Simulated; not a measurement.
## SiPb2 (model cell, started as antifluorite): heat capacity C_V against temperature, fitted and tested on a withheld row

System: SiPb2 (model cell, started as antifluorite), 1 Si and 2 Pb in the cell, space group Fm-3m. Cell as run: a = 4.941, b = 4.941, c = 4.941 Å, angles 60.0, 60.0, 60.0°, 3 atoms. From the study “Lattice dynamics of SiPb2 (model cell, started as antifluorite)”.

Method: DFT PBEsol, scalar-relativistic, plane waves, PAW. Settings shared by all rows: cutoff 420 eV, 12×12×12 k-mesh, 4×4×4 q-mesh, Methfessel-Paxton occupations, smearing width 0.15 eV. The program's warnings: phonon interpolation lacks quadrupole term. Spin-orbit coupling is left out, which can matter for the heavy elements here. The starting cell was built on a prototype and not taken from a measurement, so the phase need not exist. These are harmonic frequencies at zero temperature: anharmonic shifts, linewidths and thermal expansion are left out.

Harmonic thermodynamic functions per atom, from the density of states. Interpolated from a 4×4×4 q mesh.

Results; the value marked ? is withheld:

```tsv
temperature (K)	heat capacity C_V (J/mol-atom/K)
0	0.00
50	15.44
100	21.09
200	23.81
300	24.42
400	24.64
500	24.75
600	24.81
700	24.84
800	24.87
900	24.88
1000	?
```

**Question.** Choose a law, fit it, and give the withheld heat capacity C_V (temperature = 1000 K).

**Law.** At high temperature the harmonic heat capacity approaches 3R as C_V = 3R (1 − Θ²/20T² + b/T⁴), a parabola in 1/T², with Θ the second-moment Debye temperature. Only rows above 0.85 × 3R are used. In symbols, C_V = c0 + c1 w + c2 w², w = 10⁴/T², with heat capacity C_V in J/mol-atom/K.

**Fit.** Least squares on 8 rows gives c0 = 24.9416, c1 = -4.8563 and c2 = 1.3218.

```tsv
temperature (K)	w	computed	fit	computed − fit
200	0.25	23.81	23.810	0.000
300	0.11111	24.42	24.418	0.002
400	0.0625	24.64	24.643	-0.003
500	0.04	24.75	24.749	0.001
600	0.027778	24.81	24.808	0.002
700	0.020408	24.84	24.843	-0.003
800	0.015625	24.87	24.866	0.004
900	0.012346	24.88	24.882	-0.002
```

The intercept, 24.94, stands against 3R = 24.94 J/(mol K). From the linear term, Θ = √(−20 × 10⁴ c1 / c0) = 197 K.

**Prediction.** At temperature = 1000 K, w = 0.01, so the law predicts 24.893 J/mol-atom/K. The computed value is 24.89 J/mol-atom/K, within one unit of its last digit of the prediction. The row lies beyond the fitted rows, so this is an extrapolation. The miss is of the size of the rounding of the printed values.

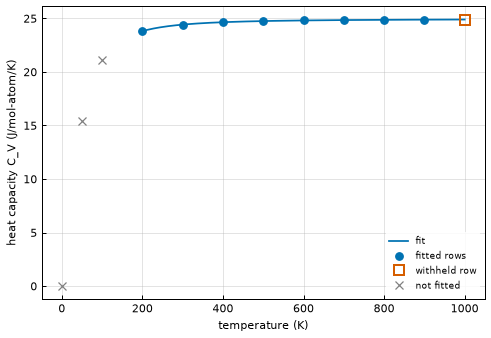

The rows, the fitted law and the withheld row.

Run time: 20 min on 4 threads of Arm Neoverse V1, shared host (DFPT phonons, PBEsol, SiPb2, 3 atoms, k-mesh 12×12×12, cutoff 420 eV, q-mesh 4×4×4).

[Logs are printed without paths, hosts, clocks, repeated set-up lines and the standing remarks that a program may print on its own settings, such as how far it seeks lower states.]

[Hosts, paths, dates, database ids (printed as entryN), source tags and the programs' standing remarks are cut or masked in the printed files.]
